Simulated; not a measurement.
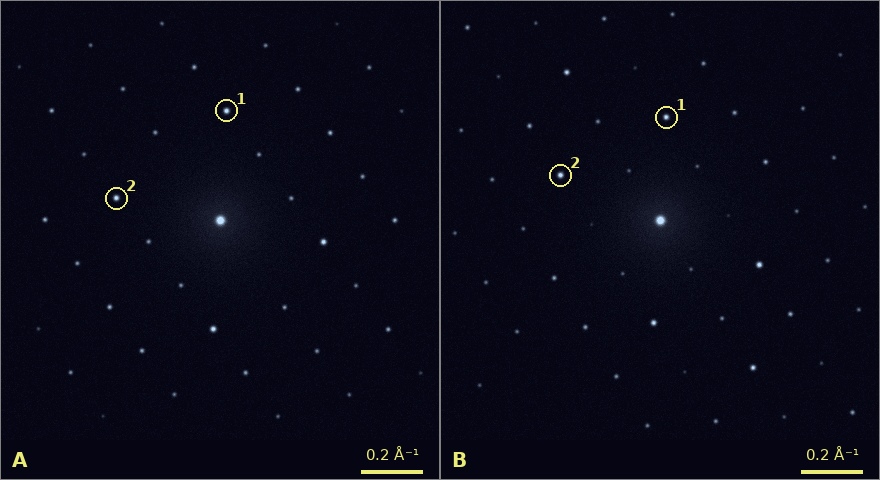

Kinematic electron diffraction patterns (200 kV, B = 0.5 Å², same scale) along [111] of the run's own cell, for the start and the end of one relaxation of Pb2S with DFT, PAW plane waves, lda. k mesh 4×6×3. The start is a generated model structure, and the relaxation ends in the nearest stationary point of its symmetry, not necessarily the ground state. Spot 1 is -2 1 1 and spot 2 is -1 -1 2 in both.

Start structure:

```
CELL_PARAMETERS angstrom
7.55445 0.00000 0.00000
0.00000 4.65950 0.00000
0.00000 0.00000 8.19420
ATOMIC_POSITIONS crystal
Pb 0.02850 0.23030 0.40790
Pb 0.47150 0.76970 0.90790
Pb 0.52850 0.26970 0.59210
Pb 0.97150 0.73030 0.09210
Pb 0.12740 0.40740 0.82100
Pb 0.37260 0.59260 0.32100
Pb 0.62740 0.09260 0.17900
Pb 0.87260 0.90740 0.67900
S 0.22100 0.15700 0.14500
S 0.27900 0.84300 0.64500
S 0.72100 0.34300 0.85500
S 0.77900 0.65700 0.35500
```

### Which pattern belongs to the start structure, and which to the relaxed one?

A is the start: its cell gives d(1) = 2.762 Å, d(2) = 2.850 Å and an angle of 81.5°. B is the relaxed structure, with d(1) = 2.930 Å (+6.1 %), d(2) = 2.768 Å (-2.8 %) and 69.2°.

### Name reflections whose intensity changes strongly on relaxation.

1 0 -1 comes into sight; 3 -1 -2 goes from 20 to 0.68 % of the strongest spot; 0 1 -1 goes from 13 to 0.28 % of the strongest spot; 3 0 -3 goes from 12 to 57 % of the strongest spot.

### What did the relaxation do to the structure and the energy?

The volume changed by +7.6 % to 25.86 Å³ an atom; with the mean shift removed, the atoms moved by up to 0.87 Å relative to the cell; the space group stayed P2_12_12_1 (No. 19); the free energy fell by 250 meV an atom. Relaxed cell: a = 7.846 Å, b = 5.720 Å, c = 6.915 Å, α = 90.00°, β = 90.00°, γ = 90.00°.

The run behind this (12 atoms in its input) took 17 min of wall time on 2 threads (processor not recorded). Launch command: `dft run input.yaml --threads 2 --pin off --max-ram 3584MiB --backend cpu --events-out ev --progress --plain --runs-dir out`. The program was a development build.
